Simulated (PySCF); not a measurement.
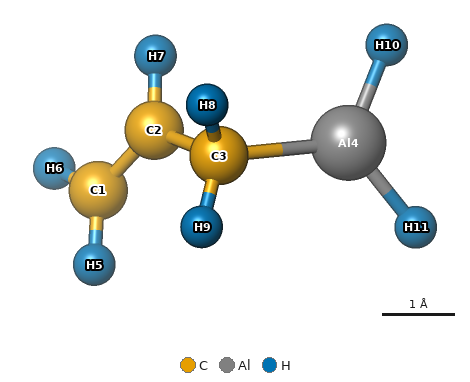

Fig. 1: The starting structure (ball-and-stick view, seen at a tilt; atoms are numbered from 1 in the order of the input). Sticks mark near contacts. Bond lengths as drawn: Al–C 2.00 Å, Al–H 1.55 Å, C–C 1.32 to 1.50 Å and C–H 1.08 to 1.10 Å.

Geometry relaxation, with input and output: C3H7Al

- system: C3H7Al, SMILES C=C[CH2][AlH2]
- method: PBE0-D3(BJ)/ma-def2-SVP geometry optimisation, gas phase (PySCF 2.14.0)

## Input
```
{"job": {"xc": "PBE0", "basis": "ma-def2-SVP", "d3": "d3bj", "grid": 1, "kind": "geom"}, "charge": 0, "multiplicity": 1}
C     -1.732862     0.497006    -0.494312
C     -0.734718     0.382818     0.368852
C      0.174867    -0.801746     0.489973
Al     1.915355    -0.099392    -0.206661
H     -1.981742    -0.296960    -1.180062
H     -2.340576     1.384352    -0.550664
H     -0.524710     1.202425     1.050588
H      0.232002    -1.096986     1.548676
H     -0.239921    -1.651497    -0.069009
H      2.688129     1.014800     0.541520
H      2.563533    -0.532831    -1.543906
```

The first line tells a small driver script what to run in PySCF; the rest is the geometry in Å.

Machine: 1 CPU thread, shared host.

Launch command:
```bash
OMP_NUM_THREADS=1 python <driver script> task.json out
```

## Output
```
step   0  E = -360.49334571  max force = 0.014564
step   1  E = -360.49716715  max force = 0.002826
step   2  E = -360.49759350  max force = 0.002033
step   3  E = -360.49822160  max force = 0.003931
step   4  E = -360.49972245  max force = 0.011142
step   5  E = -360.49600882  max force = 0.010967
step   6  E = -360.50112142  max force = 0.010180
step   7  E = -360.49520214  max force = 0.038139
step   8  E = -360.50142973  max force = 0.017795
step   9  E = -360.50444467  max force = 0.006946
step  10  E = -360.50488045  max force = 0.005042
step  11  E = -360.50514530  max force = 0.002441
step  12  E = -360.50525899  max force = 0.002462
step  13  E = -360.50539703  max force = 0.002177
step  14  E = -360.50555278  max force = 0.001847
step  15  E = -360.50562907  max force = 0.001210
step  16  E = -360.50566753  max force = 0.000637
step  17  E = -360.50569296  max force = 0.000732
step  18  E = -360.50569733  max force = 0.000177
optimisation converged
```

## Trajectory as extended XYZ (Å, eV, eV/Å), 19 frames, from step=0 to step=18
```
11
Properties=species:S:1:pos:R:3:forces:R:3 step=0 energy=-9809.52359
C    -1.7329    0.4970   -0.4943   -0.3058   0.2209  -0.3421
C    -0.7347    0.3828    0.3689    0.7489  -0.6464   0.3759
C     0.1749   -0.8017    0.4900    0.0504   0.3758  -0.0092
Al    1.9154   -0.0994   -0.2067   -0.6428  -0.3857   0.2388
H    -1.9817   -0.2970   -1.1801   -0.1151  -0.4848  -0.3817
H    -2.3406    1.3843   -0.5507   -0.3181   0.5247   0.0172
H    -0.5247    1.2024    1.0506   -0.0088   0.4025   0.2579
H     0.2320   -1.0970    1.5487    0.2009  -0.0486   0.1135
H    -0.2399   -1.6515   -0.0690    0.1304  -0.1157  -0.1339
H     2.6881    1.0148    0.5415    0.1612   0.4772   0.4717
H     2.5635   -0.5328   -1.5439    0.0988  -0.3200  -0.6082
11
Properties=species:S:1:pos:R:3:forces:R:3 step=1 energy=-9809.62757
C    -1.6923    0.4880   -0.4979    0.0089   0.0073  -0.1307
C    -0.7160    0.3454    0.4115    0.0180   0.0502   0.1301
C     0.2120   -0.8126    0.5472   -0.1233  -0.1286  -0.0181
Al    1.8457   -0.0667   -0.2666    0.1453   0.0985  -0.0264
H    -1.9230   -0.3054   -1.2174    0.0009   0.0157  -0.0004
H    -2.3003    1.3952   -0.5444    0.0170  -0.0060   0.0077
H    -0.5513    1.1800    1.1108   -0.0190  -0.0517  -0.0107
H     0.3371   -1.0997    1.6046    0.0884   0.0474  -0.0053
H    -0.1565   -1.6905   -0.0098    0.0198   0.0242   0.0086
H     2.5776    1.1282    0.5105   -0.0521  -0.0909  -0.0879
H     2.3851   -0.5559   -1.6942   -0.1039   0.0339   0.1330
11
Properties=species:S:1:pos:R:3:forces:R:3 step=2 energy=-9809.63918
C    -1.6636    0.4886   -0.5113    0.0090   0.1045  -0.0754
C    -0.7224    0.3368    0.4345    0.0576  -0.0652  -0.0205
C     0.2068   -0.8205    0.5670   -0.0550  -0.0601   0.1037
Al    1.8248   -0.0563   -0.2609    0.0324   0.0473  -0.0626
H    -1.8655   -0.2886   -1.2562    0.0116  -0.0121   0.0212
H    -2.2696    1.3963   -0.5647   -0.0061   0.0044  -0.0004
H    -0.5767    1.1618    1.1470   -0.0425  -0.0332   0.0225
H     0.3486   -1.1092    1.6216    0.0340   0.0350  -0.0062
H    -0.1563   -1.6964    0.0051    0.0243   0.0063   0.0068
H     2.5823    1.1413    0.4667   -0.0301  -0.0173   0.0146
H     2.3098   -0.5478   -1.6945   -0.0351  -0.0097  -0.0036
11
Properties=species:S:1:pos:R:3:forces:R:3 step=3 energy=-9809.65627
C    -1.5879    0.5136   -0.5484    0.1327  -0.0802  -0.0446
C    -0.7331    0.2931    0.4672    0.1864   0.0813   0.0249
C     0.2063   -0.8515    0.6254   -0.0711  -0.0295   0.0671
Al    1.7649   -0.0394   -0.2686   -0.1996   0.0228  -0.0552
H    -1.7217   -0.2220   -1.3476   -0.0471  -0.0171  -0.0302
H    -2.1824    1.4286   -0.6020    0.0023  -0.0106   0.0100
H    -0.6414    1.0867    1.2191   -0.0554   0.0276   0.1118
H     0.3854   -1.1181    1.6792   -0.0857   0.0372  -0.0223
H    -0.1310   -1.7380    0.0682    0.0128  -0.0702   0.0077
H     2.5148    1.1899    0.3760    0.0710   0.1115   0.1330
H     2.1443   -0.5370   -1.7142    0.0538  -0.0730  -0.2021
11
Properties=species:S:1:pos:R:3:forces:R:3 step=4 energy=-9809.69711
C    -1.3226    0.5465   -0.6145   -0.0139   0.1475   0.0205
C    -0.7442    0.2261    0.5636    0.5505  -0.1014  -0.2095
C     0.1850   -0.9123    0.7510    0.1068  -0.1208   0.2695
Al    1.5674    0.0035   -0.3198   -0.5730   0.0944   0.0468
H    -1.2580   -0.1134   -1.4846   -0.0630  -0.0510  -0.0348
H    -1.9001    1.4667   -0.7211   -0.0421   0.0027  -0.0413
H    -0.8127    0.9472    1.3839   -0.0980   0.0631   0.1041
H     0.4447   -1.1450    1.7921   -0.2199  -0.0297   0.0010
H    -0.1218   -1.8059    0.1928   -0.0181  -0.1485   0.0667
H     2.2969    1.2765    0.2059    0.2632   0.2883   0.2157
H     1.6834   -0.4839   -1.7950    0.1074  -0.1446  -0.4388
11
Properties=species:S:1:pos:R:3:forces:R:3 step=5 energy=-9809.59605
C    -1.0146    0.5898   -0.6502   -0.5312   0.2068  -0.1493
C    -0.7348    0.1436    0.6022    0.5640  -0.2813   0.2126
C     0.1713   -0.9862    0.8585   -0.0696  -0.2210  -0.0053
Al    1.3140    0.0644   -0.3697   -0.2701   0.3387  -0.0927
H    -0.7717    0.0108   -1.5467   -0.3279  -0.0478   0.0674
H    -1.5628    1.5223   -0.7917   -0.0111   0.0459  -0.0545
H    -0.9839    0.7896    1.4487   -0.0134   0.1887   0.0538
H     0.4808   -1.1774    1.8895   -0.2960  -0.0229   0.0831
H    -0.0946   -1.8910    0.2994    0.0689  -0.1732   0.1032
H     2.0124    1.3911    0.0496    0.3958   0.2298   0.2105
H     1.2019   -0.4509   -1.8354    0.4906  -0.2638  -0.4287
11
Properties=species:S:1:pos:R:3:forces:R:3 step=6 energy=-9809.73517
C    -1.1626    0.5661   -0.6396   -0.1041   0.1687  -0.0658
C    -0.7291    0.1856    0.5870    0.5235  -0.1976  -0.0200
C     0.1761   -0.9564    0.8124    0.0445  -0.1978   0.1524
Al    1.4309    0.0401   -0.3467   -0.5091   0.2523  -0.0548
H    -1.0243   -0.0593   -1.5273   -0.1176  -0.0595   0.0199
H    -1.7195    1.4961   -0.7657   -0.0214   0.0274  -0.0530
H    -0.8818    0.8742    1.4243   -0.0479   0.1011   0.0478
H     0.4571   -1.1687    1.8495   -0.2317  -0.0166   0.0399
H    -0.1135   -1.8562    0.2550    0.0154  -0.1312   0.0830
H     2.1520    1.3409    0.1349    0.2672   0.1962   0.1822
H     1.4327   -0.4563   -1.8295    0.1812  -0.1432  -0.3316
11
Properties=species:S:1:pos:R:3:forces:R:3 step=7 energy=-9809.57410
C    -1.0758    0.5334   -0.6731   -0.2109   0.3190  -0.2945
C    -0.5654    0.1941    0.5482   -1.9612  -0.6139   1.1560
C     0.1634   -1.0253    0.8446   -0.3154  -0.3196  -0.1766
Al    1.2387    0.1425   -0.3823    1.8286   0.5893  -1.1605
H    -1.2222   -0.1711   -1.5052    0.2262  -0.0178   0.2513
H    -1.5415    1.5116   -0.8123    0.1064   0.0773   0.0064
H    -0.6462    0.9510    1.3539    0.3186  -0.1363  -0.3628
H     0.3599   -1.2305    1.8949    0.2595   0.1870   0.1844
H    -0.1524   -1.9462    0.3180    0.0701   0.3648  -0.0836
H     2.0545    1.3965    0.3312   -0.2978  -0.6174  -0.4588
H     1.4052   -0.3500   -1.9638   -0.0241   0.1675   0.9386
11
Properties=species:S:1:pos:R:3:forces:R:3 step=8 energy=-9809.74357
C    -1.1542    0.5486   -0.6572   -0.0073   0.1088  -0.1478
C    -0.6237    0.1950    0.5499   -0.9150  -0.3122   0.4152
C     0.1669   -0.9981    0.8210   -0.0525  -0.0820  -0.1759
Al    1.3412    0.1296   -0.3839    0.6228   0.2614  -0.4045
H    -1.2595   -0.1561   -1.4920    0.1939   0.0074   0.0774
H    -1.6624    1.5082   -0.7781    0.0865   0.0468   0.0093
H    -0.7292    0.9254    1.3704    0.2863  -0.0014  -0.2097
H     0.3505   -1.1939    1.8784    0.2107   0.0550   0.0850
H    -0.1308   -1.9134    0.2818    0.0387   0.1917  -0.0408
H     2.1793    1.3688    0.2911   -0.3371  -0.4820  -0.3287
H     1.5400   -0.4081   -1.9271   -0.1270   0.2064   0.7206
11
Properties=species:S:1:pos:R:3:forces:R:3 step=9 energy=-9809.82561
C    -1.1045    0.5610   -0.6511   -0.0106   0.0903  -0.1021
C    -0.6686    0.1803    0.5846   -0.1996  -0.3572   0.1644
C     0.1557   -1.0005    0.8284   -0.0867   0.2019   0.1496
Al    1.3084    0.1401   -0.3800    0.0490   0.0804  -0.1282
H    -1.0955   -0.1550   -1.4776   -0.0491   0.0571  -0.1172
H    -1.5967    1.5226   -0.8151    0.0049  -0.0346   0.0124
H    -0.7902    0.8932    1.4068    0.1514   0.1456   0.0468
H     0.3825   -1.2065    1.8798    0.0292  -0.0322  -0.0727
H    -0.1290   -1.8890    0.2530    0.0367  -0.0945  -0.0097
H     2.1415    1.3612    0.1916    0.0030  -0.0016   0.0400
H     1.4143   -0.4014   -1.8660    0.0718  -0.0551   0.0166
11
Properties=species:S:1:pos:R:3:forces:R:3 step=10 energy=-9809.83746
C    -1.1320    0.5567   -0.6511    0.0355   0.2214  -0.0917
C    -0.6831    0.1551    0.5764    0.0449  -0.2593   0.0390
C     0.1667   -1.0035    0.8303   -0.1374   0.0743   0.0288
Al    1.3043    0.1377   -0.3943   -0.0421   0.0667   0.0159
H    -1.1438   -0.0884   -1.5357    0.0037  -0.1226   0.0890
H    -1.6122    1.5308   -0.7606   -0.0283   0.0276  -0.0150
H    -0.7663    0.8846    1.3925    0.0149   0.0495  -0.0108
H     0.4052   -1.1841    1.8823    0.0298  -0.0397  -0.0214
H    -0.0900   -1.9149    0.2748    0.0222  -0.0253  -0.0069
H     2.0871    1.3798    0.1909    0.0491   0.0513   0.0280
H     1.4822   -0.4476   -1.8513    0.0079  -0.0440  -0.0551
11
Properties=species:S:1:pos:R:3:forces:R:3 step=11 energy=-9809.84467
C    -1.1249    0.5616   -0.6496    0.0372   0.0530  -0.0889
C    -0.6857    0.1577    0.5827    0.1067  -0.0459   0.0195
C     0.1543   -1.0059    0.8236   -0.1255  -0.0207   0.0856
Al    1.2912    0.1520   -0.3971   -0.0110   0.0608  -0.0278
H    -1.1546   -0.1281   -1.5004   -0.0219   0.0064   0.0047
H    -1.5930    1.5389   -0.7856   -0.0229  -0.0131   0.0069
H    -0.7394    0.9001    1.3921   -0.0083  -0.0224  -0.0164
H     0.3985   -1.1991    1.8713    0.0443  -0.0283   0.0168
H    -0.1030   -1.9161    0.2637    0.0213   0.0358  -0.0175
H     2.0880    1.3832    0.2104   -0.0112  -0.0149  -0.0130
H     1.4868   -0.4382   -1.8568   -0.0087  -0.0107   0.0300
11
Properties=species:S:1:pos:R:3:forces:R:3 step=12 energy=-9809.84777
C    -1.1026    0.5719   -0.6539    0.0056  -0.0686  -0.0643
C    -0.6873    0.1483    0.5832    0.0765   0.0417   0.0956
C     0.1502   -1.0108    0.8309   -0.1266  -0.0345   0.0362
Al    1.2734    0.1641   -0.4015    0.0076   0.0716  -0.0556
H    -1.1360   -0.1188   -1.5036   -0.0222   0.0308  -0.0236
H    -1.5786    1.5462   -0.7837    0.0019  -0.0103   0.0096
H    -0.7537    0.8841    1.3975    0.0084  -0.0060  -0.0079
H     0.3994   -1.2065    1.8772    0.0186  -0.0024   0.0045
H    -0.0946   -1.9201    0.2647    0.0418   0.0231  -0.0325
H     2.0740    1.3997    0.1938   -0.0158  -0.0358  -0.0036
H     1.4741   -0.4522   -1.8504    0.0041  -0.0094   0.0417
11
Properties=species:S:1:pos:R:3:forces:R:3 step=13 energy=-9809.85152
C    -1.0813    0.5747   -0.6580   -0.0474  -0.0471  -0.0304
C    -0.6878    0.1420    0.5881    0.0910   0.0417   0.0664
C     0.1416   -1.0143    0.8375   -0.1119  -0.0567   0.0685
Al    1.2462    0.1854   -0.4111    0.0193   0.0427  -0.0550
H    -1.1355   -0.1188   -1.5043   -0.0055   0.0209  -0.0195
H    -1.5545    1.5504   -0.7853    0.0025  -0.0047   0.0055
H    -0.7504    0.8800    1.3998   -0.0005   0.0092   0.0101
H     0.4031   -1.2176    1.8800   -0.0075   0.0230  -0.0216
H    -0.0861   -1.9179    0.2572    0.0498  -0.0001  -0.0467
H     2.0547    1.4107    0.1878   -0.0036  -0.0092   0.0064
H     1.4681   -0.4686   -1.8375    0.0139  -0.0197   0.0164
11
Properties=species:S:1:pos:R:3:forces:R:3 step=14 energy=-9809.85576
C    -1.0653    0.5811   -0.6624   -0.0236  -0.0548   0.0092
C    -0.6832    0.1351    0.5906   -0.0055   0.0386   0.0633
C     0.1299   -1.0191    0.8430   -0.0950  -0.0643   0.0507
Al    1.2117    0.2154   -0.4300    0.0613   0.0247  -0.0411
H    -1.1539   -0.1139   -1.5043    0.0022   0.0017  -0.0174
H    -1.5409    1.5571   -0.7775    0.0188   0.0035  -0.0007
H    -0.7362    0.8760    1.4003   -0.0047   0.0075   0.0204
H     0.4051   -1.2290    1.8804   -0.0126   0.0369  -0.0264
H    -0.0618   -1.9141    0.2378    0.0409  -0.0017  -0.0402
H     2.0217    1.4283    0.1832    0.0195   0.0279   0.0072
H     1.4910   -0.5108   -1.8069   -0.0013  -0.0199  -0.0250
11
Properties=species:S:1:pos:R:3:forces:R:3 step=15 energy=-9809.85784
C    -1.0521    0.5808   -0.6634   -0.0331   0.0381  -0.0085
C    -0.6851    0.1304    0.5970    0.0135   0.0006   0.0008
C     0.1178   -1.0237    0.8485   -0.0622  -0.0467   0.0455
Al    1.1931    0.2332   -0.4393    0.0578   0.0125  -0.0390
H    -1.1564   -0.1117   -1.5060    0.0041  -0.0182   0.0160
H    -1.5172    1.5618   -0.7774   -0.0072   0.0011  -0.0019
H    -0.7353    0.8722    1.4066   -0.0102  -0.0048   0.0084
H     0.3987   -1.2367    1.8825   -0.0020   0.0127   0.0012
H    -0.0474   -1.9110    0.2244    0.0288   0.0069  -0.0180
H     2.0077    1.4459    0.1709    0.0099   0.0085   0.0071
H     1.4942   -0.5353   -1.7895    0.0007  -0.0106  -0.0118
11
Properties=species:S:1:pos:R:3:forces:R:3 step=16 energy=-9809.85888
C    -1.0511    0.5842   -0.6654    0.0311   0.0068   0.0200
C    -0.6847    0.1313    0.5978   -0.0118   0.0021  -0.0327
C     0.1086   -1.0244    0.8504   -0.0008  -0.0012   0.0092
Al    1.1924    0.2442   -0.4449   -0.0282  -0.0084  -0.0068
H    -1.1690   -0.1147   -1.5010    0.0109  -0.0040   0.0093
H    -1.5207    1.5632   -0.7771    0.0001   0.0058  -0.0032
H    -0.7362    0.8706    1.4099   -0.0036  -0.0049  -0.0005
H     0.3897   -1.2409    1.8831    0.0060  -0.0010   0.0059
H    -0.0324   -1.9033    0.2091    0.0034  -0.0007   0.0049
H     2.0145    1.4520    0.1657   -0.0019   0.0047   0.0060
H     1.5071   -0.5561   -1.7734   -0.0052   0.0007  -0.0120
11
Properties=species:S:1:pos:R:3:forces:R:3 step=17 energy=-9809.85957
C    -1.0348    0.5900   -0.6675    0.0041  -0.0067  -0.0266
C    -0.6857    0.1279    0.6008    0.0004  -0.0196   0.0376
C     0.1007   -1.0266    0.8555   -0.0317   0.0186  -0.0093
Al    1.1723    0.2572   -0.4605    0.0309   0.0195   0.0008
H    -1.1594   -0.1142   -1.4977   -0.0149   0.0067  -0.0099
H    -1.5068    1.5679   -0.7794   -0.0046  -0.0031  -0.0017
H    -0.7422    0.8643    1.4153    0.0049  -0.0090  -0.0034
H     0.3882   -1.2421    1.8863    0.0091  -0.0077   0.0101
H    -0.0186   -1.9011    0.2041   -0.0037  -0.0007   0.0098
H     1.9973    1.4569    0.1633    0.0061  -0.0045  -0.0086
H     1.5073   -0.5742   -1.7659   -0.0006   0.0064   0.0011
11
Properties=species:S:1:pos:R:3:forces:R:3 step=18 energy=-9809.85969
C    -1.0365    0.5884   -0.6681    0.0039   0.0031  -0.0091
C    -0.6859    0.1280    0.6003   -0.0032  -0.0013   0.0087
C     0.1008   -1.0263    0.8559   -0.0061  -0.0046  -0.0001
Al    1.1766    0.2559   -0.4569    0.0054   0.0075  -0.0055
H    -1.1622   -0.1143   -1.4994   -0.0030   0.0024  -0.0008
H    -1.5077    1.5667   -0.7799   -0.0036  -0.0017   0.0006
H    -0.7417    0.8648    1.4143    0.0011  -0.0004  -0.0014
H     0.3874   -1.2424    1.8871    0.0036  -0.0004   0.0014
H    -0.0215   -1.9017    0.2063   -0.0008  -0.0028   0.0050
H     2.0041    1.4562    0.1625    0.0007  -0.0041  -0.0020
H     1.5048   -0.5693   -1.7678    0.0020   0.0024   0.0032
```

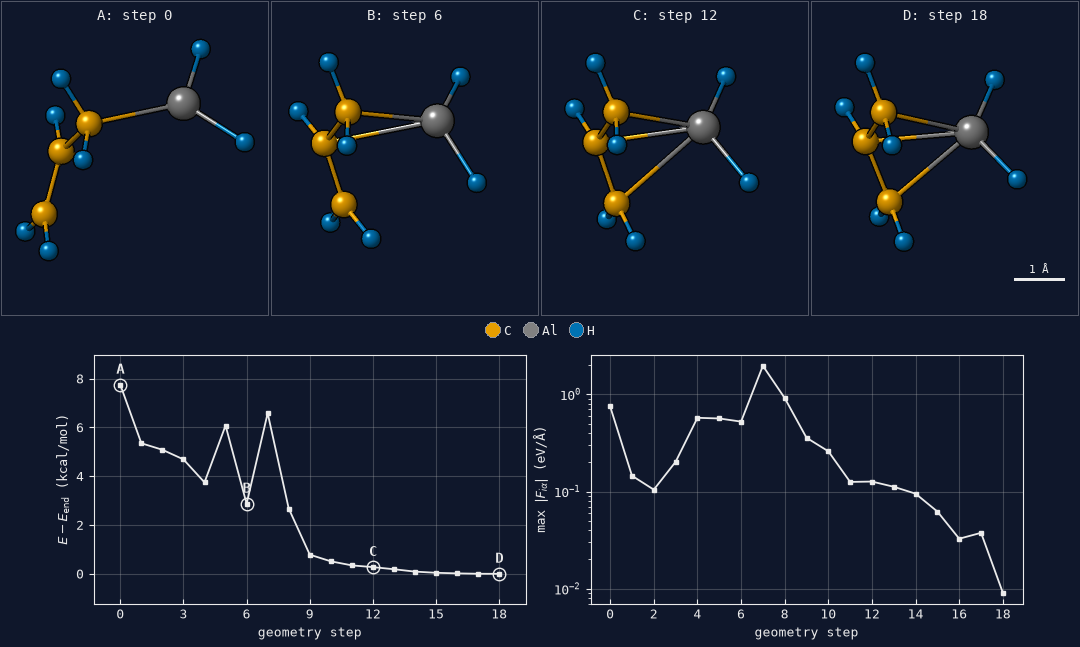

Fig. 2: Frames of the relaxation (ball-and-stick view, seen at an oblique angle) above the curves, on which the letters mark them (steps are counted from 0).

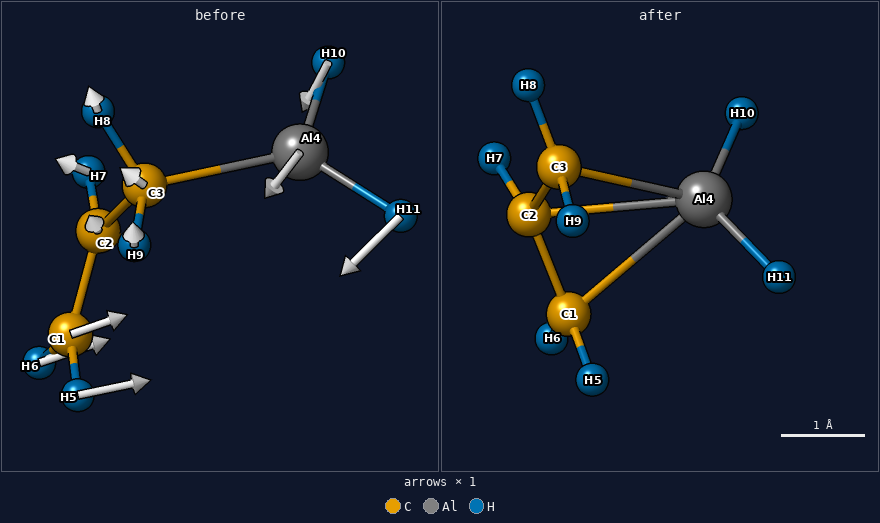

Fig. 3: Before (left) and after (right) the relaxation, at one scale (ball-and-stick view, seen at an oblique angle). The white arrows give the displacements, at true length. The atom that moves furthest after the best rigid fit is H11 (1.06 Å). By element the largest moves are H 1.06 Å, Al 0.83 Å, C 0.75 Å. Distances before and after: C1–Al4 3.708 → 2.248 Å, C2–Al4 2.754 → 2.145 Å, C3–Al4 2.002 → 2.127 Å, C2–C3 1.498 → 1.420 Å. New bonds form: C1–Al4 (3.71 → 2.25 Å), C2–Al4 (2.75 → 2.15 Å). Among the angles that change: C2–C3–Al4 102.8° → 71.3°, C3–Al4–H11 124.5° → 107.6°, Al4–C3–H9 115.0° → 99.9°. The energy falls by 7.75 kcal/mol in 18 geometry steps. Largest force component: 0.75 eV/Å at the start, 0.0091 eV/Å at the end. (Atoms are counted from 1 in the order of the input.)

## Results in brief

- outcome: converged
- total energy: −360.505697 hartree
- dipole moment: 1.55 D
- point group: C1
- wall time: 55 s
- peak memory: 0.45 GiB

Hardware: one thread of Arm Neoverse V2. The machine was shared with other jobs.
